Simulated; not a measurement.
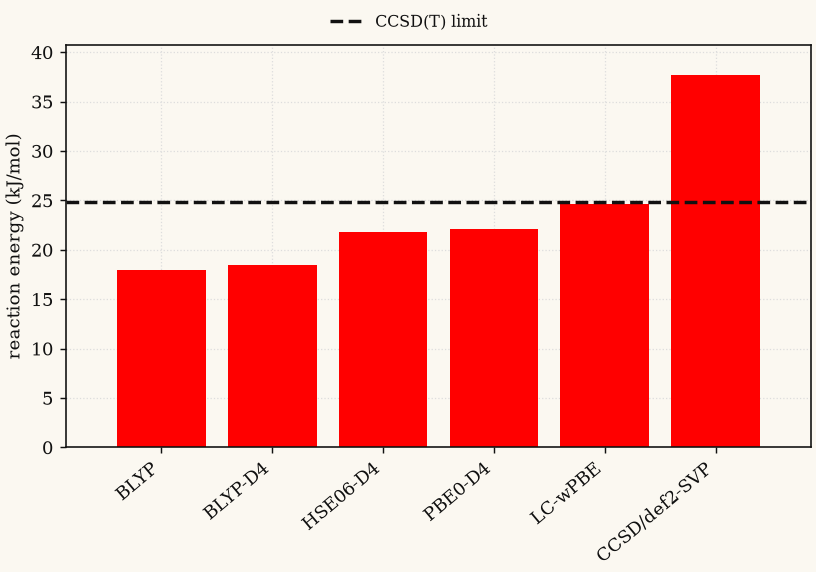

Electronic reaction energy of C₄H₁₀O (CCC(C)O) + GeH₃SCl ([SH][GeH2][Cl]) → CH₅ClGeS (C[S][GeH2][Cl]) + C₃H₈O (CCCO) (SMILES in brackets) at several levels (functionals in def2-TZVPP unless a basis is named), isolated molecules at PBE0-D4 triple-zeta geometries, minima by their frequencies, no zero-point or thermal terms. The line is frozen-core CCSD(T) at the basis limit (MP2 extrapolated from triple and quadruple zeta, plus CCSD(T) less MP2 in a smaller set). No dispersion term is added to BLYP and LC-wPBE. The distance of CCSD/def2-SVP to the limit includes basis error.

Q: Which level comes closest to the line (CCSD(T) limit), and which misses most?

A: Closest LC-wPBE (24.7 kJ/mol), against 24.9 kJ/mol; farthest CCSD/def2-SVP (37.7 kJ/mol).

Q: What range do the values span, the line included?

A: From 18.0 kJ/mol (BLYP) to 37.7 kJ/mol (CCSD/def2-SVP).

Caveats: no scalar relativity up to krypton; outer-core shells are correlated without core-valence functions, which makes the correlated values less sure; one conformer of each flexible molecule.
